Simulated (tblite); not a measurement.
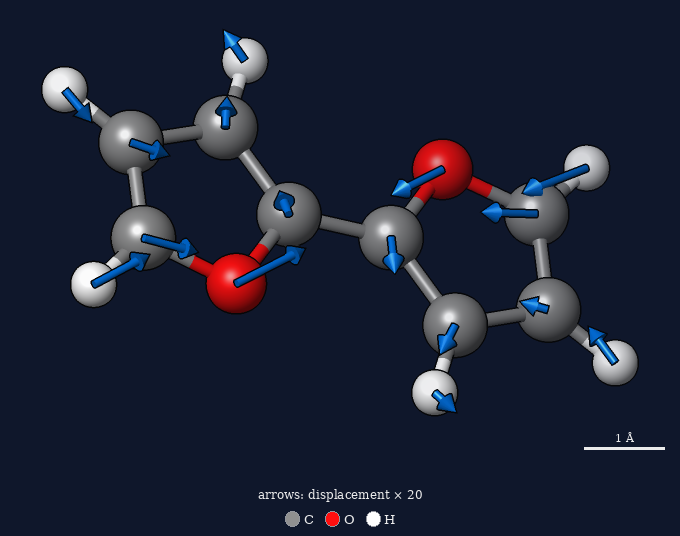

A relaxation of C8H6O2. The starting structure is drawn; blue arrows show the displacements, 20 times their true length. The two geometries are superimposed by the best rigid fit.

The picture is a ball-and-stick view, seen from a free direction.

All numbers below come from tblite, GFN2-xTB geometry optimisation, gas phase. 

Describe the change and its energy.

The energy falls by 9.87 kJ/mol in 14 geometry steps. The largest move after the best rigid fit is that of an O atom, 0.059 Å. Largest moves by element: O 0.059 Å, H 0.056 Å, C 0.043 Å. Some distances before and after: C–O 1.389 → 1.352 Å, C–H 1.089 → 1.072 Å, C–O 1.369 → 1.352 Å, C–C 1.428 → 1.412 Å. Bond angles that change, for instance: O–C–C 122.6° → 119.1°, C–C–O 122.4° → 119.0°, O–C–H 114.6° → 117.1°.

Cost: the GFN2-xTB geometry optimisation behind this (16 atoms in its input) took 0.08 s of wall time on one thread of Arm Neoverse V2, with a peak memory of 0.18 GiB. The host was shared, so the time is rough.
